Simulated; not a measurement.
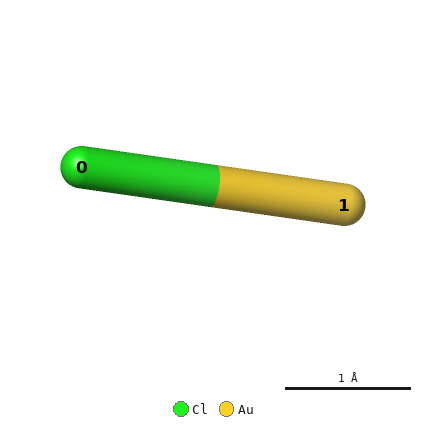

The structure as it stands in the input. Atoms are numbered from 0, in the order of the input.

The calculation was set up as follows.

```yaml
crystal:
  periodic: [false, false, false]
  atoms:
    - {symbol: Cl, position_ang: [0.961703, -0.368726, 0.477770]}
    - {symbol: Au, position_ang: [-0.932203, 0.308526, -0.473670]}
basis:
  gaussian: {orbitals: def2-SVP}
hamiltonian: {xc: {name: BLYP}, dispersion: d3bj}
md: {timestep: 0.5 fs, n_steps: 20, ensemble: nvt_langevin, temperature: 300, initial_velocities: maxwell_boltzmann, friction: 0.01, seed: 368}
```

Command:

```sh
dft run in.yaml --threads 2 --pin off --events-out ev --progress --plain --max-ram 32768MiB --backend cpu
```

Output (its end):

```
mean field -16211.87137345 eV, -595.7752841733 hartree, gradient 1.1e-5 eV, S^2 0.000000; 1 other end points of the search recorded, 0 dependent functions left out
the calculation of the forces begins
reference -16211.87160844 eV, -595.7752928090 hartree; 18, 18 occupied and 32, 32 virtual orbitals, 515 factors
md step    20: t =    10.00 fs  T =   175.1 K  F+E_penalty+E_count = -16211.95826047 eV  E_kin = 0.045262 eV  (27 SCF iters)
Total energy: -16211.95849545 eV, -595.7784858478 hartree
Atom 0 at     0.975105    -0.394524     0.445638 Å, force     0.706623    -0.262445     0.338759 eV/Å
Atom 1 at    -0.931429     0.313577    -0.468365 Å, force    -0.706623     0.262445    -0.338759 eV/Å
Dipole moment:    -0.466610     0.173303    -0.223696 e Å
```

Self-consistency was reached.

Time and hardware: the calculation behind this (2 atoms in its input) needed 8.5 s (wall time) on 2 threads of AMD EPYC 7R13. The host was shared with other jobs. The program was a development build.
